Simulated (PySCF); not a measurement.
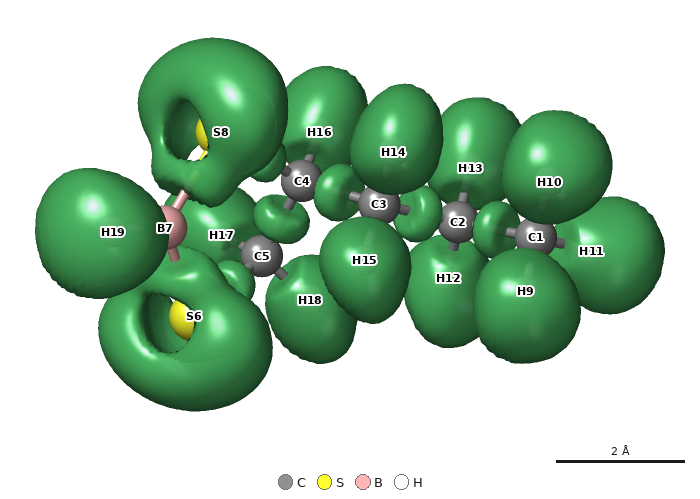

*C5H11BS2 (SMILES CCC[C@H]1CSBS1). Isosurface of the ELF at 0.8 (green), seen from one side. Only the valence region is drawn (cores and ρ < 0.01 e/Å³ removed).*

Geometry: GFN2-xTB.

These are results of PBE0/pcSseg-1, SCF density, gas phase, non-relativistic in PySCF, not measurements.

The calculation's input:

```
{"job": {"kind": "nmr", "xc": "PBE0", "basis": "pcSseg-1"}, "charge": 0, "multiplicity": 1}
C     -2.707042     0.647243     0.516068
C     -1.581519     0.079984    -0.340072
C     -0.326552    -0.172717     0.494545
C      0.784173    -0.856880    -0.298466
C      1.499233     0.069483    -1.262414
S      2.738565     1.097997    -0.372385
B      3.099416    -0.114500     0.870089
S      2.037524    -1.533812     0.888790
H     -2.402625     1.584062     0.977175
H     -2.973978    -0.052360     1.304822
H     -3.588971     0.833717    -0.091758
H     -1.359487     0.778498    -1.149444
H     -1.908388    -0.859570    -0.791878
H     -0.589318    -0.811212     1.341163
H      0.047655     0.773642     0.894053
H      0.384494    -1.722286    -0.833029
H      2.051196    -0.492186    -2.017586
H      0.807675     0.748932    -1.756520
H      3.978144     0.011217     1.619383
```

Run with:

```sh
OMP_NUM_THREADS=1 python probes_run.py task.json out
```

Question: Describe the localisation domains.

Answer: The ELF exceeds this value in four regions between bonded C–C atoms (shared pairs), two regions between bonded C–S atoms (shared pairs), eleven regions around hydrogen nuclei and two regions on S in which the atom's valence shell and bonds are merged.

Values along some short contacts:
C–C (1.52 Å): the ELF peaks at about 0.95 between the atoms (a shared electron pair). B–S (1.77 Å): the ELF peaks at about 0.95 between the atoms (localised, covalent bonding).

Run time: the PBE0/pcSseg-1 NMR shielding run behind this (19 atoms in its input) needed 51 s on one thread of Arm Neoverse V1, with a peak memory of 0.93 GiB. The host was shared with other jobs, which can slow a run.
